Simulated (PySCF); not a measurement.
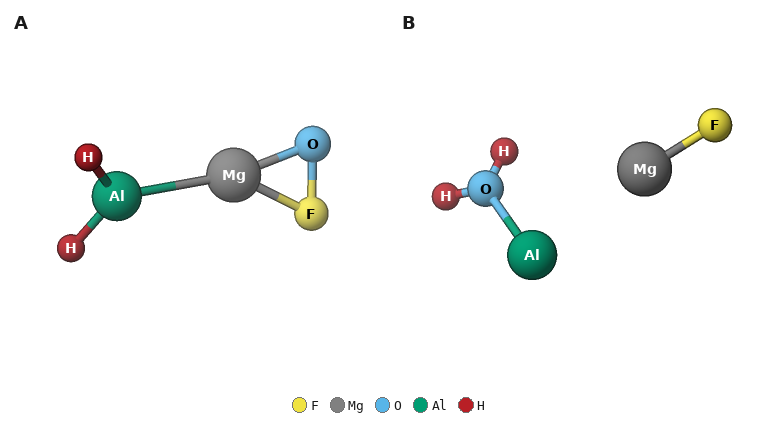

2 stationary structures of one formula. Geometries: PBE0-D4/def2-TZVP. Electronic energies: PBE0-D4/def2-TZVP (PySCF 2.14.0), without zero-point energy. No frequency run is at hand to confirm each as a minimum.

Rank them by energy, lowest first.

B is lowest; A lies 377.3 kJ/mol above it (C1).

Of two timed runs behind this (PBE0-D4/def2-TZVP; inputs of 6 atoms), the shorter took 57 s of wall time and the longer 2 min, on 2 threads of Arm Neoverse V1. The hosts were shared with other jobs.
